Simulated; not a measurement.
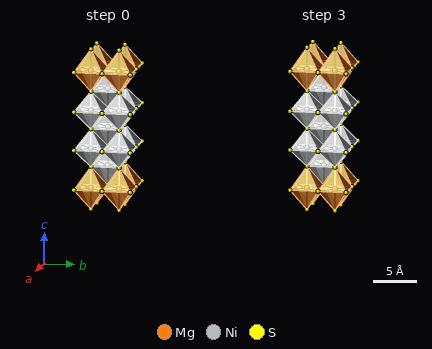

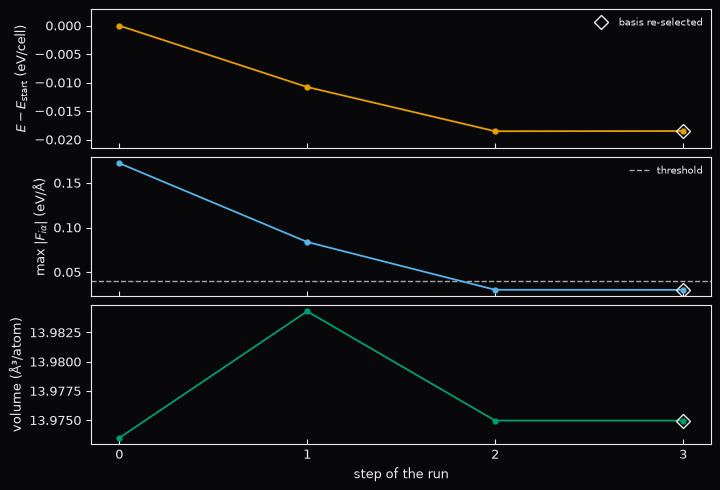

First and last geometry of a relaxation of a crystal of MgNi5S6 (a generated structure, set up in P4/mmm) (coarse preliminary run), with the history of the run. Style: polyhedral. Shown: the cell of the calculation, slightly off an axis.

All numbers below come from DFT PBE, scalar-relativistic, plane waves, PAW. Set-up: plane-wave cutoff 420 eV; k-point mesh 6 × 6 × 2; occupations gaussian; smearing width 0.1 eV; no spin polarisation; cell and atoms relaxed; force threshold 0.04 eV/Å; at most 70 steps.

### Read the history and describe the run.

It converged. The largest moves relative to the cell, 0.033 Å, are those of S atoms. Largest moves by element: S 0.033 Å, Ni 0.014 Å. Mg stays in place. The drawn cell changes at constant volume: a = b 3.425 → 3.408 Å (−0.5 %), c 14.295 → 14.436 Å (+1.0 %). Near-neighbour distances that change, for instance: Mg–S 2.576 → 2.634 Å, Ni–S 2.355 → 2.387 Å, Ni–S 2.333 → 2.355 Å, Ni–S 2.459 → 2.477 Å. The space group stays P4/mmm (No. 123). Over 2 accepted moves (3 points after the start) the energy falls by 18.5 meV per cell of the calculation. Largest force component: 0.17 eV/Å at the start, 0.03 eV/Å at the end. The pressure goes from 0.07 to 0.08 GPa. The SCF was repeated once at an unchanged geometry on a basis and grid sized afresh for the cell, which shifted the energy by less than 0.05 meV per cell of the calculation at most.

Limits of the set-up: an element that often carries a moment was run without spin polarisation.

Cost: the PBE cell relaxation behind this (12 atoms in its input) took 93 s (wall time) on one thread of Arm Neoverse V1, with a peak memory of 0.55 GiB. Command: `dft run input.yaml --threads 1 --pin off --max-ram 2560MiB --backend cpu --events-out ev --progress --plain --runs-dir out`. The host was shared, and the program was a development build.
